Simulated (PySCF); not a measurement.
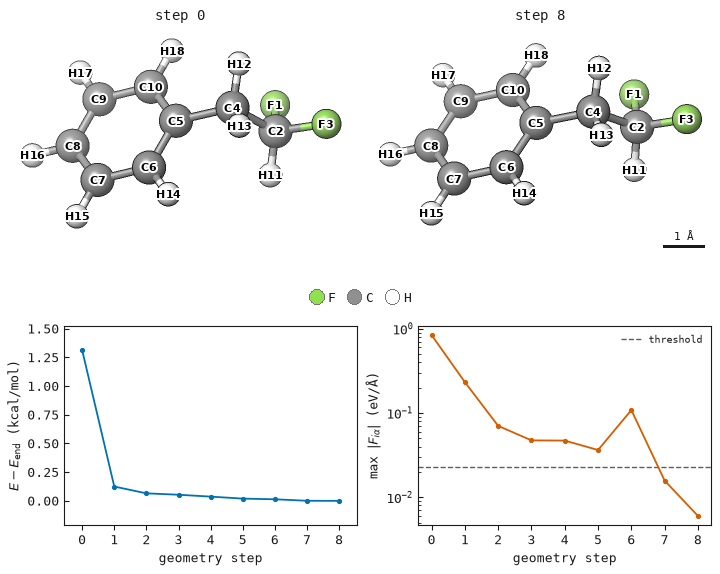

First and last geometry of a relaxation of C8H8F2, with the history of the run. A ball-and-stick model, seen from a free direction.

The start comes from GFN2-xTB.

The calculation used PBE0-D3(BJ)/def2-SVP geometry optimisation, gas phase (PySCF). 

Q: What do the curves and the structures tell?

A: It converged. Over 8 geometry steps the energy falls by 1.31 kcal/mol. The largest force component goes from 0.84 to 0.006 eV/Å. F1 moves most after the best rigid fit: 0.27 Å. By element the largest moves are F 0.27 Å, H 0.25 Å, C 0.13 Å. Near-neighbour distances that change, for instance: C10–H18 1.080 → 1.092 Å, C2–C4 1.524 → 1.512 Å, C5–C10 1.389 → 1.400 Å, C6–C7 1.384 → 1.394 Å. Among the angles between lasting bonds that change: C2–C4–C5 110.4° → 113.2°.

```json
{"step": "0", "E − E(0), kcal/mol": "0.00", "largest force component, eV/Å": "0.8402"}
{"step": "1", "E − E(0), kcal/mol": "-1.19", "largest force component, eV/Å": "0.2324"}
{"step": "2", "E − E(0), kcal/mol": "-1.25", "largest force component, eV/Å": "0.0703"}
{"step": "3", "E − E(0), kcal/mol": "-1.26", "largest force component, eV/Å": "0.0474"}
{"step": "4", "E − E(0), kcal/mol": "-1.28", "largest force component, eV/Å": "0.0471"}
{"step": "5", "E − E(0), kcal/mol": "-1.29", "largest force component, eV/Å": "0.0364"}
{"step": "6", "E − E(0), kcal/mol": "-1.30", "largest force component, eV/Å": "0.1084"}
{"step": "7", "E − E(0), kcal/mol": "-1.31", "largest force component, eV/Å": "0.0158"}
{"step": "8", "E − E(0), kcal/mol": "-1.31", "largest force component, eV/Å": "0.0060"}
```

The PBE0-D3(BJ)/def2-SVP geometry optimisation behind this (18 atoms in its input) took 2.9 min of wall time on one thread (processor not recorded).
